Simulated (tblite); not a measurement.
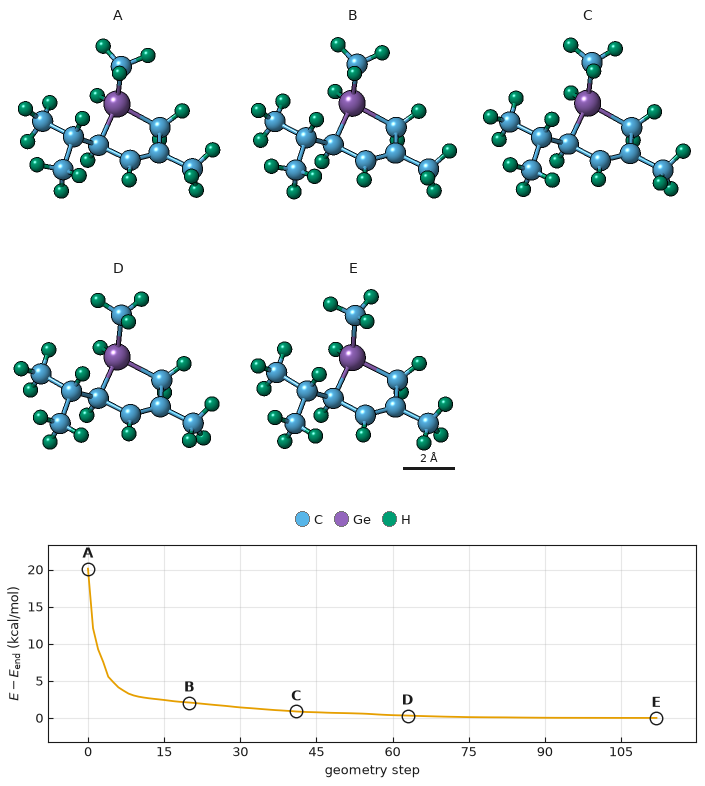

Frames of a relaxation of C$_{9}$H$_{18}$Ge, marked on the history of the run. Style: ball-and-stick. Shown at a tilt.

All numbers below come from tblite, GFN2-xTB geometry optimisation, gas phase. 

> What happens along the run?

An H atom moves most after the best rigid fit: 0.89 Å. By element the largest moves are H 0.89 Å, C 0.30 Å, Ge 0.12 Å. Near-neighbour distances that change, for instance: C–Ge 1.926 → 1.984 Å, C–H 1.138 → 1.081 Å, C–C 1.449 → 1.502 Å, C–Ge 1.961 → 2.011 Å. Among the angles between lasting bonds that change: C–C–H 103.1° → 110.3°, C–C–H 115.7° → 108.5°, C–C–H 114.0° → 107.6°. Among other motions, torsion angles change about C–Ge by about 35°, C–C by about 30°. The energy falls by 20.1 kcal/mol in 112 geometry steps. From step 0 to 20: an H atom moves most (0.22 Å), energy −18.0 kcal/mol. From step 20 to 41: H atoms move most (0.28 Å), energy −1.21 kcal/mol. From step 41 to 63: an H atom moves most (0.29 Å), energy −0.55 kcal/mol. From step 63 to 112: an H atom moves most (0.26 Å), energy −0.32 kcal/mol.

```json
{"step": "0", "E − E(0), kcal/mol": "0.00"}
{"step": "1", "E − E(0), kcal/mol": "-8.03"}
{"step": "2", "E − E(0), kcal/mol": "-10.87"}
{"step": "3", "E − E(0), kcal/mol": "-12.57"}
{"step": "4", "E − E(0), kcal/mol": "-14.57"}
{"step": "5", "E − E(0), kcal/mol": "-15.31"}
{"step": "6", "E − E(0), kcal/mol": "-16.00"}
{"step": "7", "E − E(0), kcal/mol": "-16.44"}
{"step": "8", "E − E(0), kcal/mol": "-16.84"}
{"step": "9", "E − E(0), kcal/mol": "-17.09"}
{"step": "10", "E − E(0), kcal/mol": "-17.26"}
{"step": "15", "E − E(0), kcal/mol": "-17.70"}
{"step": "21", "E − E(0), kcal/mol": "-18.11"}
{"step": "26", "E − E(0), kcal/mol": "-18.43"}
{"step": "31", "E − E(0), kcal/mol": "-18.75"}
{"step": "37", "E − E(0), kcal/mol": "-19.07"}
{"step": "42", "E − E(0), kcal/mol": "-19.28"}
{"step": "48", "E − E(0), kcal/mol": "-19.43"}
{"step": "53", "E − E(0), kcal/mol": "-19.52"}
{"step": "58", "E − E(0), kcal/mol": "-19.69"}
{"step": "64", "E − E(0), kcal/mol": "-19.83"}
{"step": "69", "E − E(0), kcal/mol": "-19.93"}
{"step": "74", "E − E(0), kcal/mol": "-20.00"}
{"step": "80", "E − E(0), kcal/mol": "-20.04"}
{"step": "85", "E − E(0), kcal/mol": "-20.07"}
{"step": "91", "E − E(0), kcal/mol": "-20.10"}
{"step": "96", "E − E(0), kcal/mol": "-20.11"}
{"step": "101", "E − E(0), kcal/mol": "-20.11"}
{"step": "107", "E − E(0), kcal/mol": "-20.12"}
{"step": "112", "E − E(0), kcal/mol": "-20.12"}
```

Timing: the GFN2-xTB geometry optimisation behind this (28 atoms in its input) took 3.2 s on one thread of AMD EPYC, with a peak memory of 0.18 GiB. The host was shared with other jobs, which can slow a run.
